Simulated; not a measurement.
# Run report: CH₅Cl₂In, geometry relaxation

CH₅Cl₂In, computed with RKS PBE-D4/def2-SVP.

The input holds or restrains some coordinates. It belongs to a series of runs on one base structure; here: pulled along the bonds that form and break, towards end B.

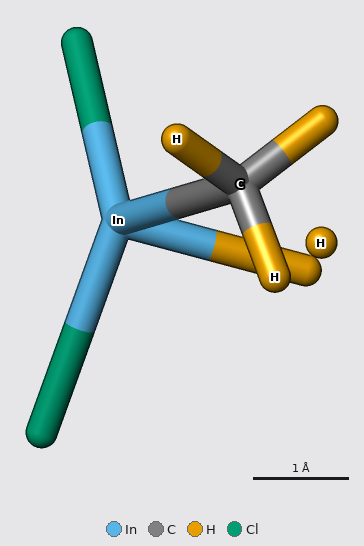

Figure 1. The input geometry (stick view, seen at a tilt). Sticks mark near contacts. Bond lengths as drawn: Cl–In 2.44 Å, C–H 1.11 Å, C–In 2.53 Å and H–In 2.07 Å.

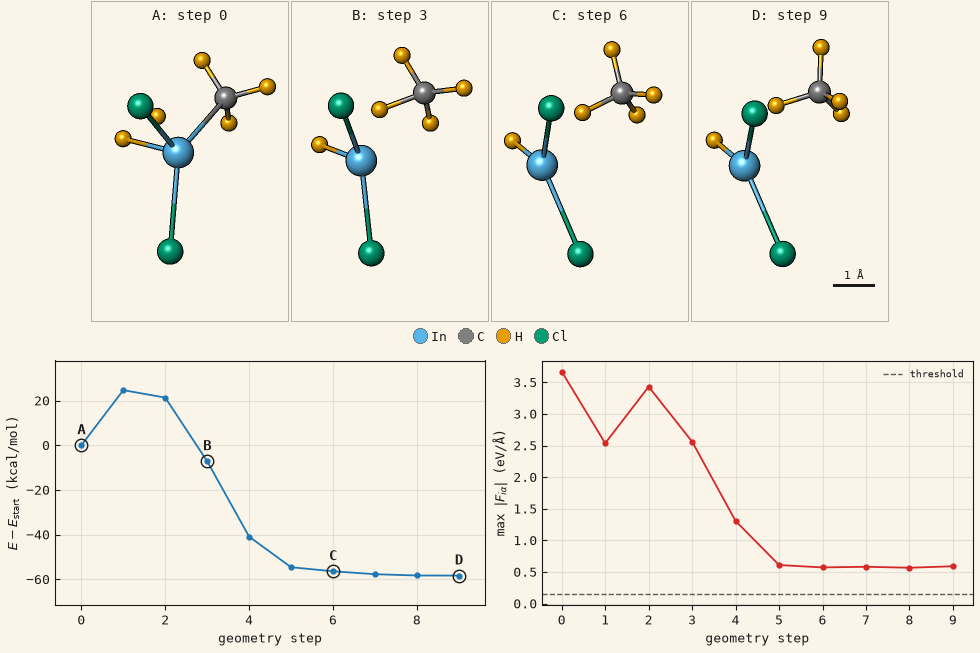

Figure 2. Frames of the restrained relaxation (ball-and-stick view, seen at a tilt) above the curves, on which the letters mark them (the first geometry is step 0 here and step 1 in the log).

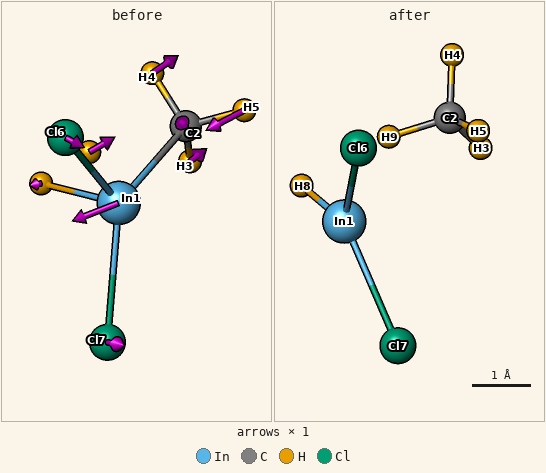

Figure 3. Before (left) and after (right) the restrained relaxation, at one scale (ball-and-stick view, seen at a tilt). The pink arrows give the displacements, at true length. The largest move after the best rigid fit is that of In1, 0.89 Å. By element the largest moves are In 0.89 Å, H 0.82 Å, Cl 0.54 Å, C 0.40 Å. Distances before and after: In1–C2 2.530 → 3.377 Å, C2–H9 1.752 → 1.110 Å, In1–H8 2.070 → 1.754 Å, In1–Cl6 2.440 → 2.359 Å. New bonds form: C2–H9 (1.75 → 1.11 Å). Bonds break: In1–C2 (2.53 → 3.38 Å). Among the angles that change: Cl7–In1–H8 92.7° → 123.9°, Cl6–In1–H8 105.6° → 123.2°, Cl6–In1–Cl7 120.0° → 112.8°. Over 9 geometry steps the energy falls by 58.3 kcal/mol. Largest force component: 3.7 eV/Å at the start, 0.59 eV/Å at the end. (Atoms are counted from 1 in the order of the input.)

The input that produced these results follows, with the program's output.

Input
```yaml
crystal:
  periodic: [false, false, false]
  atoms:
    - { symbol: In, position_ang: [0.0, 0.0, 0.0] }
    - { symbol: C, position_ang: [0.0, 0.0, 2.53] }
    - { symbol: H, position_ang: [-0.9996, -0.3092, 2.9005] }
    - { symbol: H, position_ang: [0.7676, -0.7111, 2.9005] }
    - { symbol: H, position_ang: [0.232, 1.0203, 2.9005] }
    - { symbol: Cl, position_ang: [2.113, 0.0, -1.22] }
    - { symbol: Cl, position_ang: [-2.113, 0.0, -1.22] }
    - { symbol: H, position_ang: [-0.2651, -1.9464, 0.6527] }
    - { symbol: H, position_ang: [-0.2071, -1.5209, 1.6854] }
basis:
  gaussian: { orbitals: def2-SVP }
hamiltonian:
  xc: pbe
  dispersion: d4
relax:
  f_tol: 0.15
  max_steps: 25
  restrain:
    - { distance: [0, 7], at: 1.77, k: 30.0 }
    - { distance: [8, 1], at: 1.11, k: 30.0 }
    - { distance: [0, 1], at: 3.38, k: 30.0 }
    - { distance: [8, 7], at: 1.86, k: 30.0 }
```

Launch command:
```bash
dft run input.yaml --threads 2 --pin off --max-ram 3072MiB --backend cpu --events-out ev --progress --plain --runs-dir out
```

Log
```
The last accepted step is kept in [file] (removed where the run ends without a failure and the disk answers)
Engine: dft, x86_64-unknown-linux-gnu
Functional definition: PBE
  parameter kappa = 0.804
  parameter beta = 0.06672455060314922
  exchange = pbe_x(kappa = kappa, mu = beta*pi^2/3)
  correlation = pbe_c(beta = beta)
1154 factors; their error is unknown
mean field evaluation 1: about -31306.9766 eV, gradient 5.9e1 eV
mean field evaluation 2: about -31275.1039 eV, gradient 9.9e1 eV
mean field evaluation 4: about -31315.8104 eV, gradient 1.7e1 eV
mean field evaluation 8: about -31316.7564 eV, gradient 2.1e-1 eV
mean field evaluation 16: about -31316.7143 eV, gradient 3.6e-4 eV
mean field -31316.71431789 eV, -1150.8680239512 hartree, gradient 2.6e-5 eV, S^2 0.000000; 0 other end points of the search recorded, 0 dependent functions left out
the calculation of the forces begins
reference -31316.71436614 eV, -1150.8680257244 hartree; 33, 33 occupied and 68, 68 virtual orbitals, 1154 factors
relax step   1: F+E_penalty+E_count = -31316.92181972 eV  Δ(F+E_penalty+E_count) = +0.000e0 eV  max|allowed force component| = 3.669e0 eV/Å  E_restraint = 26.61788427 eV  max|allowed force component, restraints' pulls added| = 2.616e1 eV/Å  Δτ_max = 0.0000 Å  (28 SCF iters, accepted)
  distance In 0 - H 7 = 2.0700 Å
  distance H 8 - C 1 = 1.7520 Å
  distance In 0 - C 1 = 2.5300 Å
  distance H 8 - H 7 = 1.1184 Å
these checks for a lower state are left out or cut short: starts, cluster_reference, orbital_swaps, neighbouring_geometries, increment
1154 factors; their error is unknown
mean field -31315.64717770 eV, -1150.8288072726 hartree, gradient 9.5e-6 eV, S^2 0.000000; 0 other end points of the search recorded, 0 dependent functions left out
[... from here on the field's lines of each further geometry are left out, up to the last ...]
relax step   2: F+E_penalty+E_count = -31315.85152440 eV  Δ(F+E_penalty+E_count) = +1.070e0 eV  max|allowed force component| = 2.536e0 eV/Å  E_restraint = 12.95367137 eV  max|allowed force component, restraints' pulls added| = 1.793e1 eV/Å  Δτ_max = 0.1949 Å  (35 SCF iters, accepted)
relax step   3: F+E_penalty+E_count = -31315.99571668 eV  Δ(F+E_penalty+E_count) = -1.442e-1 eV  max|allowed force component| = 3.431e0 eV/Å  E_restraint = 4.54949454 eV  max|allowed force component, restraints' pulls added| = 1.196e1 eV/Å  Δτ_max = 0.1932 Å  (33 SCF iters, accepted)
relax step   4: F+E_penalty+E_count = -31317.23148271 eV  Δ(F+E_penalty+E_count) = -1.236e0 eV  max|allowed force component| = 2.561e0 eV/Å  E_restraint = 0.65539504 eV  max|allowed force component, restraints' pulls added| = 4.726e0 eV/Å  Δτ_max = 0.1935 Å  (34 SCF iters, accepted)
relax step   5: F+E_penalty+E_count = -31318.69547291 eV  Δ(F+E_penalty+E_count) = -1.464e0 eV  max|allowed force component| = 1.306e0 eV/Å  E_restraint = 0.03398896 eV  max|allowed force component, restraints' pulls added| = 1.197e0 eV/Å  Δτ_max = 0.1943 Å  (33 SCF iters, accepted)
relax step   6: F+E_penalty+E_count = -31319.28927374 eV  Δ(F+E_penalty+E_count) = -5.938e-1 eV  max|allowed force component| = 6.094e-1 eV/Å  E_restraint = 0.03050407 eV  max|allowed force component, restraints' pulls added| = 7.013e-1 eV/Å  Δτ_max = 0.1942 Å  (31 SCF iters, accepted)
relax step   7: F+E_penalty+E_count = -31319.36807486 eV  Δ(F+E_penalty+E_count) = -7.880e-2 eV  max|allowed force component| = 5.721e-1 eV/Å  E_restraint = 0.01913435 eV  max|allowed force component, restraints' pulls added| = 4.634e-1 eV/Å  Δτ_max = 0.1680 Å  (26 SCF iters, accepted)
relax step   8: F+E_penalty+E_count = -31319.42478989 eV  Δ(F+E_penalty+E_count) = -5.672e-2 eV  max|allowed force component| = 5.819e-1 eV/Å  E_restraint = 0.01182143 eV  max|allowed force component, restraints' pulls added| = 5.033e-1 eV/Å  Δτ_max = 0.1912 Å  (25 SCF iters, accepted)
relax step   9: F+E_penalty+E_count = -31319.44983066 eV  Δ(F+E_penalty+E_count) = -2.504e-2 eV  max|allowed force component| = 5.672e-1 eV/Å  E_restraint = 0.01546922 eV  max|allowed force component, restraints' pulls added| = 3.908e-1 eV/Å  Δτ_max = 0.1449 Å  (26 SCF iters, accepted)
the calculation of the forces begins
reference -31319.27518236 eV, -1150.9621339846 hartree; 33, 33 occupied and 68, 68 virtual orbitals, 1154 factors
relax step  10: F+E_penalty+E_count = -31319.45102320 eV  Δ(F+E_penalty+E_count) = -1.193e-3 eV  max|allowed force component| = 5.901e-1 eV/Å  E_restraint = 0.00670713 eV  max|allowed force component, restraints' pulls added| = 1.026e-1 eV/Å  Δτ_max = 0.0735 Å  (26 SCF iters, accepted)
  distance In 0 - H 7 = 1.7544 Å
  distance H 8 - C 1 = 1.1103 Å
  distance In 0 - C 1 = 3.3771 Å
  distance H 8 - H 7 = 1.8740 Å
1154 factors; their error is unknown
mean field evaluation 96: about -31319.3160 eV, gradient 1.2e-1 eV
mean field -31319.27513252 eV, -1150.9621321530 hartree, gradient 9.2e-6 eV, S^2 0.000000; 1 other end points of the search recorded, 0 dependent functions left out
the calculation of the forces begins
reference -31319.27518236 eV, -1150.9621339846 hartree; 33, 33 occupied and 68, 68 virtual orbitals, 1154 factors
Total energy: -31319.45107304 eV, -1150.9685978479 hartree
Atom 0 at    -0.104345    -0.643571    -0.583892 Å, force    -0.023986    -0.358751     0.254392 eV/Å
Atom 1 at    -0.024619    -0.330980     2.777790 Å, force     0.003709     0.023136    -0.000450 eV/Å
Atom 2 at    -0.975841    -0.204126     3.326268 Å, force    -0.015401    -0.003747    -0.000599 eV/Å
Atom 3 at     0.802863    -0.501417     3.490657 Å, force     0.013699     0.001957     0.005770 eV/Å
Atom 4 at     0.188893     0.595141     2.203963 Å, force     0.005835    -0.011397    -0.005189 eV/Å
Atom 5 at     1.927990     0.388872    -1.191799 Å, force     0.012164     0.011651    -0.008379 eV/Å
Atom 6 at    -1.994461     0.498367    -1.416369 Å, force    -0.004143     0.002828    -0.001720 eV/Å
Atom 7 at    -0.191026    -2.070476     0.433154 Å, force    -0.000239     0.175518    -0.590075 eV/Å
Atom 8 at    -0.101655    -1.199110     2.089828 Å, force     0.008361     0.158805     0.346250 eV/Å
Dipole moment:    -0.024205    -0.399890     0.387499 e Å
```

Trajectory as extended XYZ (Å, eV, eV/Å), 10 frames, from step=1 to step=10
```
9
Properties=species:S:1:pos:R:3:forces:R:3 step=1 energy=-31316.92182
In    0.0000    0.0000    0.0000    0.0053   0.3967   1.1984
C     0.0000    0.0000    2.5300   -0.0311   0.7754  -0.9973
H    -0.9996   -0.3092    2.9005   -0.1308   0.1469  -0.1980
H     0.7676   -0.7111    2.9005    0.2521   0.0819  -0.1565
H     0.2320    1.0203    2.9005    0.0087  -0.1042   0.1028
Cl    2.1130    0.0000   -1.2200   -0.7471  -0.0318   0.4091
Cl   -2.1130    0.0000   -1.2200    0.7398   0.0408   0.3883
H    -0.2651   -1.9464    0.6527    0.0127  -0.0565   2.9224
H    -0.2071   -1.5209    1.6854   -0.1096  -1.2494  -3.6691
9
Properties=species:S:1:pos:R:3:forces:R:3 step=2 energy=-31315.85152
In   -0.0077   -0.0580   -0.1337   -0.0445  -1.0951   1.6836
C    -0.0094   -0.0646    2.6196   -0.1467   1.2490  -2.0656
H    -1.0135   -0.3155    2.9072   -1.0125  -0.2073   0.8389
H     0.7798   -0.7240    2.9085    1.1319  -0.7385   1.0701
H     0.2302    1.0104    2.9001   -0.0814  -0.8192  -0.3987
Cl    2.1096   -0.0007   -1.2192   -0.2847   0.1248   0.2178
Cl   -2.1104    0.0000   -1.2197    0.0987   0.2789   0.0638
H    -0.2629   -1.9316    0.5448    0.1367   0.0574   1.1265
H    -0.1879   -1.3834    1.8222    0.2026   1.1499  -2.5364
9
Properties=species:S:1:pos:R:3:forces:R:3 step=3 energy=-31315.99572
In   -0.0158   -0.1419   -0.2552    0.0232  -2.5315   1.1521
C    -0.0208   -0.1236    2.7010   -0.1838   0.2610  -2.3015
H    -1.0328   -0.3221    2.9286   -1.5456  -0.3925   1.9376
H     0.7986   -0.7394    2.9341    1.5594  -1.0722   2.3383
H     0.2282    0.9936    2.8897   -0.1811  -1.3833  -1.3378
Cl    2.1110    0.0029   -1.2182    0.2604   0.4656  -0.0186
Cl   -2.1164    0.0066   -1.2225   -0.6717   0.6978  -0.3205
H    -0.2576   -1.9147    0.4360    0.2989   0.5246  -0.4241
H    -0.1667   -1.2288    1.9361    0.4403   3.4305  -1.0255
9
Properties=species:S:1:pos:R:3:forces:R:3 step=4 energy=-31317.23148
In   -0.0199   -0.2677   -0.4022    0.0376  -2.0009   0.8082
C    -0.0316   -0.1820    2.7789    0.1387   0.5732  -1.7596
H    -1.0682   -0.3329    2.9999   -0.9364  -0.3119   2.1837
H     0.8332   -0.7639    3.0186    0.8548  -0.6023   2.5608
H     0.2225    0.9542    2.8365   -0.2807  -1.6674  -1.3330
Cl    2.1298    0.0244   -1.2239    0.5010   0.5417  -0.2121
Cl   -2.1474    0.0360   -1.2380   -0.8402   0.7698  -0.4648
H    -0.2444   -1.8860    0.3563    0.2657   0.2440  -0.3616
H    -0.1462   -1.0495    2.0033    0.2594   2.4537  -1.4216
9
Properties=species:S:1:pos:R:3:forces:R:3 step=5 energy=-31318.69547
In   -0.0244   -0.4027   -0.5323   -0.1494  -1.2400   0.2250
C    -0.0362   -0.2167    2.8072    0.1539  -0.1348  -0.8548
H    -1.0713   -0.3391    3.1714    0.3009  -0.1147   1.0996
H     0.8361   -0.7664    3.2128   -0.4161   0.1647   1.1969
H     0.2110    0.8899    2.7505   -0.1678  -0.9605  -0.6294
Cl    2.1646    0.0782   -1.2496   -0.0240   0.3735  -0.0811
Cl   -2.1996    0.1129   -1.2817   -0.0274   0.5026  -0.1832
H    -0.2224   -1.9257    0.3358    0.1849   0.1029  -0.3108
H    -0.1301   -0.8978    1.9155    0.1449   1.3063  -0.4622
9
Properties=species:S:1:pos:R:3:forces:R:3 step=6 energy=-31319.28927
In   -0.0459   -0.5871   -0.5894   -0.0884  -0.6094   0.0675
C    -0.0376   -0.2390    2.7899    0.1047  -0.0979   0.2109
H    -1.0332   -0.3402    3.2835    0.4279   0.0065   0.1451
H     0.7982   -0.7390    3.3439   -0.4881   0.2747   0.0979
H     0.2030    0.8447    2.6593   -0.0740  -0.4057  -0.1828
Cl    2.0892    0.1930   -1.2674   -0.2619   0.1086   0.0065
Cl   -2.1357    0.2650   -1.3274    0.2392   0.1708  -0.0369
H    -0.1927   -2.0397    0.3893    0.1034   0.1080  -0.4664
H    -0.1175   -0.8249    1.8479    0.0370   0.4445   0.1582
9
Properties=species:S:1:pos:R:3:forces:R:3 step=7 energy=-31319.36807
In   -0.0735   -0.6859   -0.6138   -0.0276  -0.3063   0.2526
C    -0.0278   -0.2456    2.7514    0.0627   0.0205   0.1925
H    -1.0009   -0.3071    3.2834    0.2254   0.0139   0.0888
H     0.8039   -0.6844    3.3471   -0.2535   0.1584   0.0650
H     0.2040    0.8217    2.5284   -0.0509  -0.3146  -0.1288
Cl    2.0336    0.2765   -1.1326   -0.2474  -0.0043  -0.0371
Cl   -2.0940    0.3546   -1.2937    0.2055   0.0440  -0.0513
H    -0.2002   -2.1074    0.4086    0.0610   0.0568  -0.5721
H    -0.1174   -0.8896    1.8508    0.0246   0.3316   0.1904
9
Properties=species:S:1:pos:R:3:forces:R:3 step=8 energy=-31319.42479
In   -0.0884   -0.6867   -0.5886   -0.0837  -0.2932   0.1773
C    -0.0288   -0.2819    2.7719    0.0796  -0.0135   0.0265
H    -0.9766   -0.2589    3.3542    0.1640   0.0637  -0.1360
H     0.8018   -0.6126    3.4410   -0.1954   0.1798  -0.2126
H     0.1943    0.7420    2.3652   -0.0884  -0.5033   0.1404
Cl    1.9436    0.3517   -1.1976   -0.0355  -0.0060   0.0019
Cl   -2.0062    0.4494   -1.3901    0.0958  -0.0411   0.0302
H    -0.1792   -2.1225    0.4164    0.0165   0.1514  -0.5819
H    -0.1327   -1.0478    1.9572    0.0471   0.4623   0.5541
9
Properties=species:S:1:pos:R:3:forces:R:3 step=9 energy=-31319.44983
In   -0.0840   -0.6535   -0.5905   -0.0394  -0.3258   0.2114
C    -0.0344   -0.3136    2.7814    0.0284   0.0327   0.1834
H    -0.9755   -0.2086    3.3634    0.1459   0.0219  -0.1155
H     0.8037   -0.5574    3.4724   -0.1420   0.1101  -0.1514
H     0.1877    0.6465    2.2565   -0.0348  -0.2230   0.0959
Cl    1.9413    0.3804   -1.2279   -0.0240  -0.0022   0.0063
Cl   -1.9966    0.4739   -1.4023    0.0403  -0.0109   0.0137
H    -0.1689   -2.0846    0.4193    0.0173   0.1693  -0.5672
H    -0.1454   -1.1503    2.0573    0.0083   0.2278   0.3234
9
Properties=species:S:1:pos:R:3:forces:R:3 step=10 energy=-31319.45102
In   -0.1043   -0.6436   -0.5839   -0.0240  -0.3588   0.2544
C    -0.0246   -0.3310    2.7778    0.0037   0.0231  -0.0004
H    -0.9758   -0.2041    3.3263   -0.0154  -0.0037  -0.0006
H     0.8029   -0.5014    3.4907    0.0137   0.0020   0.0058
H     0.1889    0.5951    2.2040    0.0058  -0.0114  -0.0052
Cl    1.9280    0.3889   -1.1918    0.0122   0.0117  -0.0084
Cl   -1.9945    0.4984   -1.4164   -0.0041   0.0028  -0.0017
H    -0.1910   -2.0705    0.4332   -0.0002   0.1755  -0.5901
H    -0.1017   -1.1991    2.0898    0.0084   0.1588   0.3463
```

Key numbers

| quantity | value |
| --- | --- |
| outcome | converged under the restraints of the input |
| total energy | −31319.4511 eV |
| mean-field energy | −31319.2752 eV |
| largest force (length of the vector) at the end, held atoms and coordinates included | 0.616 eV/Å |
| hardware | 2 threads of Intel Xeon (Granite Rapids), 16 GiB of memory available, shared host |
| wall time | 11 s (CPU time 20 s) |
| peak memory | 0.17 GiB |
